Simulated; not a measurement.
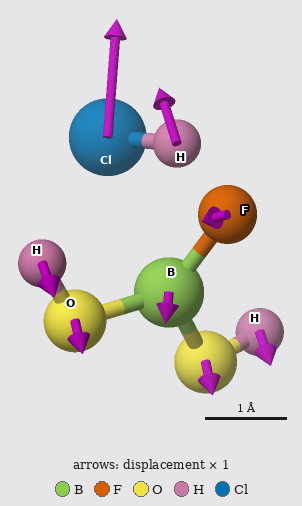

This is a relaxation of BH3O2ClF (started from a transition state, displaced along its imaginary mode). The starting structure is drawn; purple arrows show the displacements, at their true length. The two geometries are superimposed by the best rigid fit.

Style: ball-and-stick. Shown from a free direction.

Level of theory: RKS PBE0-D4/def2-TZVP.

Input
```yaml
crystal:
  periodic: [false, false, false]
  atoms:
    - {symbol: B, position_ang: [0.085207, -0.303103, -0.420823]}
    - {symbol: F, position_ang: [1.239756, 0.088936, -0.001791]}
    - {symbol: O, position_ang: [-0.579387, 0.365811, -1.431452]}
    - {symbol: O, position_ang: [-0.441941, -1.522572, -0.040813]}
    - {symbol: H, position_ang: [0.619816, 0.814091, 1.050237]}
    - {symbol: Cl, position_ang: [-0.481395, 1.113595, 1.561589]}
    - {symbol: H, position_ang: [-0.332773, 1.289927, -1.517288]}
    - {symbol: H, position_ang: [-0.109285, -1.846584, 0.800341]}
basis:
  gaussian: {orbitals: def2-TZVP}
hamiltonian: {xc: pbe0, dispersion: d4}
relax: {f_tol: 0.005, max_steps: 200}
```

Q: What happened in the run?

A: Over 17 geometry steps the energy falls by 1.092 eV. The largest force component goes from 4.3 to 0.0038 eV/Å. Cl6 moves most after the best rigid fit: 1.52 Å. Largest moves by element: Cl 1.52 Å, H 0.86 Å, O 0.49 Å, F 0.45 Å, B 0.40 Å. Some distances before and after: B1–Cl6 2.502 → 4.257 Å, B1–F2 1.289 → 1.355 Å, B1–O3 1.382 → 1.348 Å, H5–Cl6 1.251 → 1.283 Å. Bond angles that change, for instance: O3–B1–O4 116.4° → 120.0°. Among other motions, groups turn about B1–O4 by about 20°.

The PBE0-D4/def2-TZVP run behind this (8 atoms in its input) needed 32 s of wall time on 4 threads (processor not recorded). The program was a development build.
